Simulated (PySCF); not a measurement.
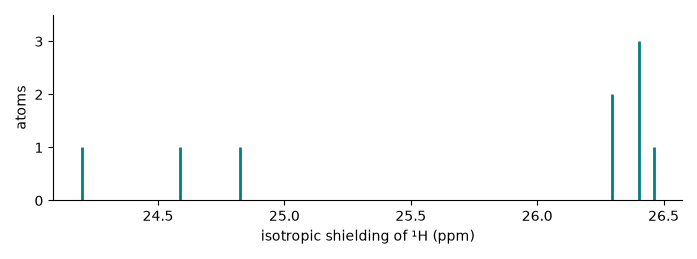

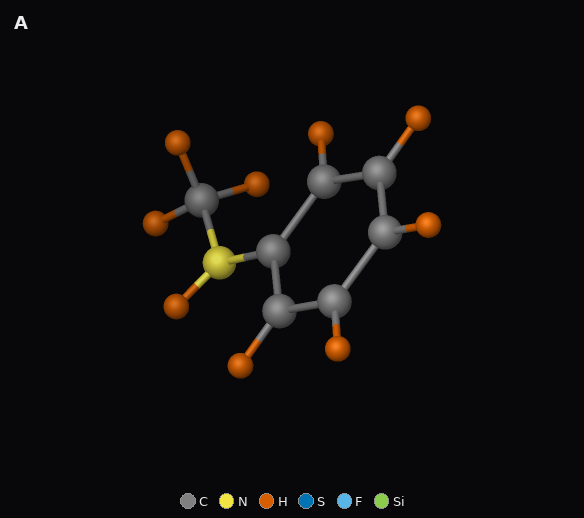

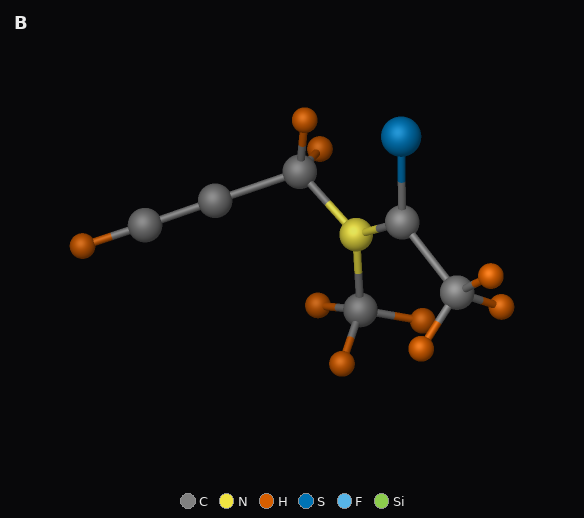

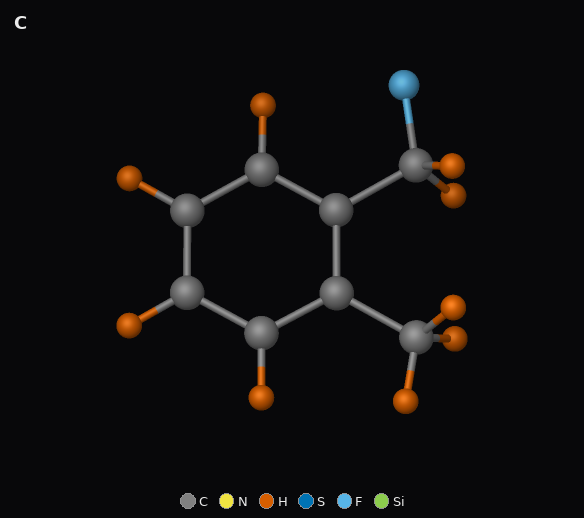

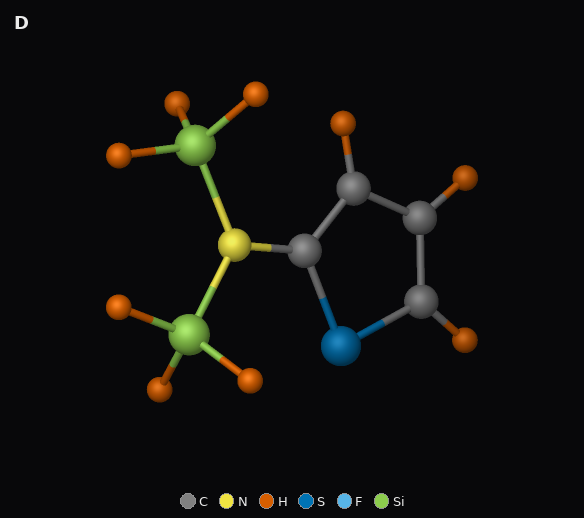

The sticks are computed shieldings of one of the molecules, for one fixed geometry (PBE0-D3(BJ)/def2-SVP) with near-equal lines merged to their mean. Low shielding means a high chemical shift. Method: GIAO PBE0/pcSseg-1 NMR shielding, non-relativistic, IEF-PCM chloroform (PySCF 2.14.0).

Question: Which molecule gives this pattern?

Answer: D, `[SiH3]N([SiH3])c1cccs1`. Its 9 H atoms give lines at 24.20, 24.59, 24.82, 26.30 (2 atoms), 26.40 (3 atoms), 26.46 ppm.

Time and hardware: 4 timed runs behind this (PBE0/pcSseg-1 NMR shielding; inputs of 17 to 18 atoms) took 30 to 69 s of wall time each, on one thread (processor not recorded).
